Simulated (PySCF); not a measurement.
Run report: CH8NSSi (charge +1), excited-state calculation

The run: excited-state calculation of CH8NSSi, charge +1, SMILES CS[SiH2][NH3+]. Method and program: TDA (CAM-B3LYP)/3-21G, RKS (PySCF 2.14.0).

The geometry comes from this level: GFN2-xTB.

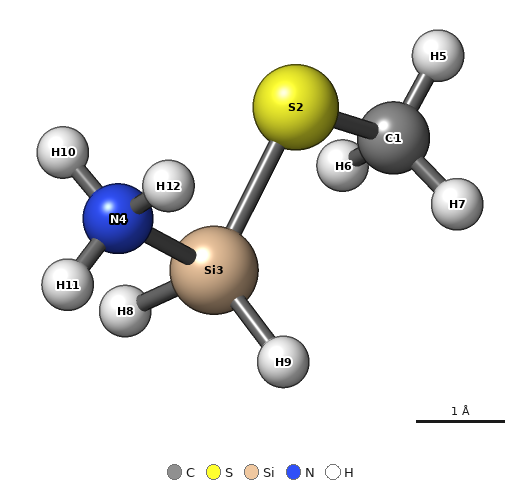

**Figure 1.** The structure (ball-and-stick view, seen at a tilt; atoms are numbered from 1 in the order of the input). Bond lengths as drawn: C–H 1.08 to 1.09 Å, C–S 1.82 Å, H–N 1.02 Å, H–Si 1.45 Å, N–Si 1.92 Å and S–Si 2.11 Å.

### The input (calc.py)
```python
# CS[SiH2][NH3+]
from pyscf import gto, dft, tdscf

mol = gto.M(
    atom='''
C     -0.078490     2.427930     0.282360
S      0.781320     0.839270     0.517210
Si    -0.524400    -0.572360    -0.348680
N      0.550940    -2.124400     0.004010
H      0.572190     3.186140     0.709360
H     -1.025460     2.416250     0.810040
H     -0.220440     2.618100    -0.775400
H     -1.744210    -0.908180     0.367250
H     -0.616960    -0.620310    -1.798740
H      0.715180    -2.237720     1.006670
H      0.120160    -2.983710    -0.338640
H      1.470160    -2.041020    -0.435430
''',
    basis='3-21g',
    verbose=3,
    max_memory=1860,
    charge=1,
)

ks = dft.RKS(mol, xc='cam-b3lyp')
ks.conv_tol = 1e-10
ks.grids.level = 4
ks.kernel()
if not ks.converged:
    ks = ks.newton().run(ks.mo_coeff, ks.mo_occ)

energy = ks.e_tot
print('E = %.10f Eh' % energy)

td = tdscf.TDA(ks)
td.nstates = 3
td.kernel()
td.analyze()
roots = td.e * 27.211386
osc = td.oscillator_strength()
print('state   eV      nm      f')
for i, (w, f) in enumerate(zip(roots, osc), 1):
    print('%3d %9.4f %8.1f %9.5f' % (i, w, 1239.842 / w, f))
```

Command:
```bash
OMP_NUM_THREADS=1 python calc.py
```

### Log
```
converged SCF energy = -781.047398615121
E = -781.0473986151 Eh
Excitation energies (eV)
[4.80831241 6.35419486 6.91496479]

** Singlet excitation energies and oscillator strengths **
state   eV      nm      f
  1    4.8083    257.9   0.00460
  2    6.3542    195.1   0.00262
  3    6.9150    179.3   0.09106
```

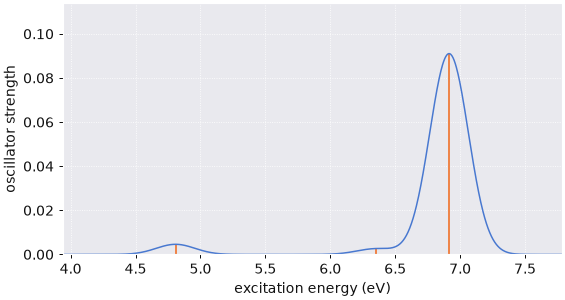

**Figure 2.** Computed excitations as sticks (degenerate states added up, dark ones marked on the axis), with a Gaussian envelope of 0.35 eV full width at half maximum, scaled to the tallest. Of the 3 states the lowest lies at 4.81 eV (f = 0.005); the strongest line is at 6.91 eV, or 179 nm (f = 0.091).

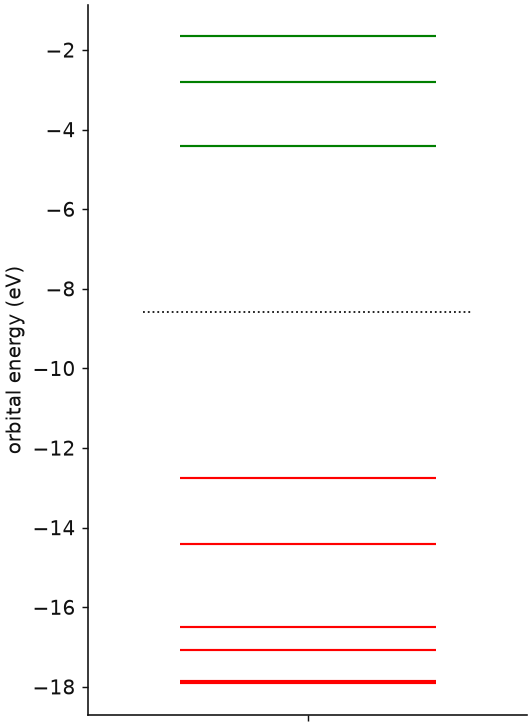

**Figure 3.** Orbital energies near the frontier; the dotted line parts filled from empty levels, and levels within 0.02 eV of each other stand side by side. Highest filled −12.75 eV, lowest empty −4.41 eV, 8.34 eV apart.

### Results in brief

| quantity | value |
| --- | --- |
| outcome | converged |
| total energy | −781.047399 hartree |
| basis functions | 60 |
| HOMO | −12.75 eV |
| LUMO | −4.41 eV |
| lowest excitation | 4.81 eV |
| hardware | 1 thread of Arm Neoverse V1, 24 GiB of memory available, shared host |
| wall time | 92 s |
| peak memory | 0.55 GiB |

The record of the run, not the program, notes: dipole of an ion depends on the origin.
